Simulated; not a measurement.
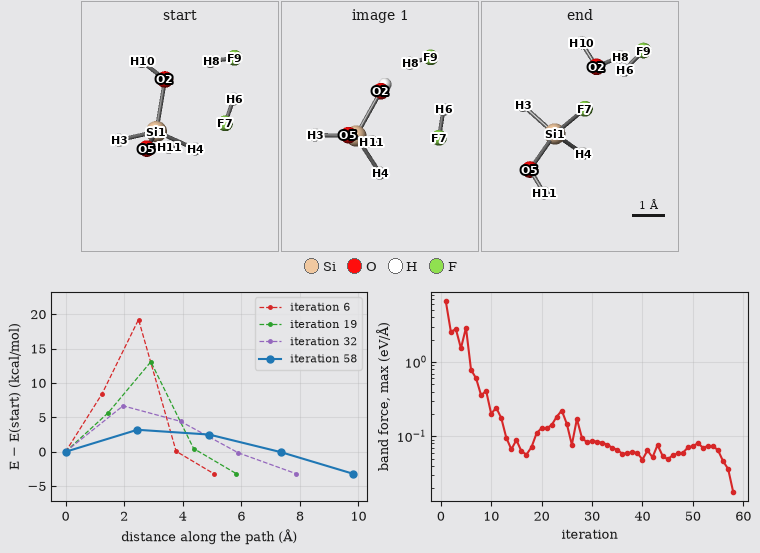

A search for the minimum-energy path of SiH₆O₂F₂ by the nudged elastic band. Images are numbered from 0 (start) to 4 (end). The plot follows the band through its iterations. The picture is a ball-and-stick view, seen from a free direction.

These are results of RHF/def2-SVP, not measurements. Set-up: 3 movable images; no climbing image; force threshold 0.03 eV/Å; iteration limit 60; starting path through a guess of the saddle point.

### How did the profile develop, and is the result final?

The run is converged, with reservations. The band converged in 58 iterations. The largest component of the band force went from 6.6 to 0.018 eV/Å. No image climbed, so unless symmetry puts the highest image on the saddle point, the true maximum along this path can be higher. So few images resolve the path coarsely. The first iteration put the highest image at 53.7 kcal/mol. Forward barrier 3.2 kcal/mol, backward barrier 6.4 kcal/mol, with image 1 at the top; the reaction energy is −3.2 kcal/mol.

Limits of the set-up: Hartree-Fock leaves out electron correlation.

Cost: 3.6 min on 2 threads of AMD EPYC 7R43 64-Core Processor (Zen 3), with other jobs on the host, peak memory 0.21 GiB.
